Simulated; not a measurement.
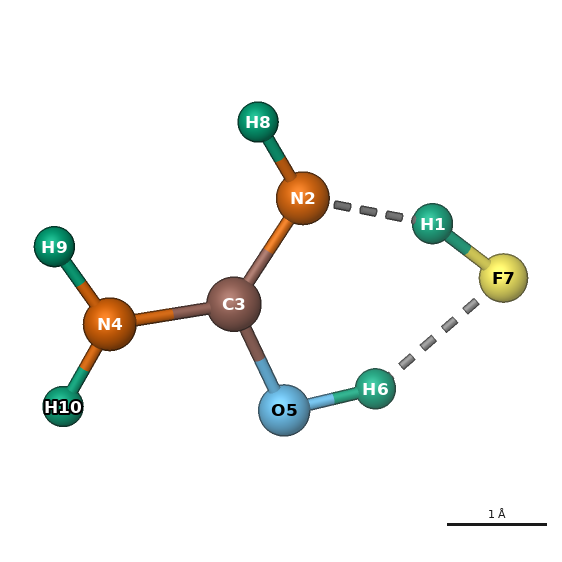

Broken lines mark hydrogen bonds. The geometry was computed by an optimisation with PBE0-D4/def2-TZVP.

Tabulate the hydrogen bonds (donors O, N, F, S, Cl) with their geometry.

```json
{"D–H···A": "F7–H1···N2", "D–H (Å)": "1.02", "H···A (Å)": "1.46", "angle (°)": "156", "kind": "intermolecular"}
{"D–H···A": "O5–H6···F7", "D–H (Å)": "0.99", "H···A (Å)": "1.72", "angle (°)": "150", "kind": "intermolecular"}
```

Time and hardware: the PBE0-D4/def2-TZVP run behind this (10 atoms in its input) took 28 s of wall time on 4 threads (processor not recorded). The program was a development build.
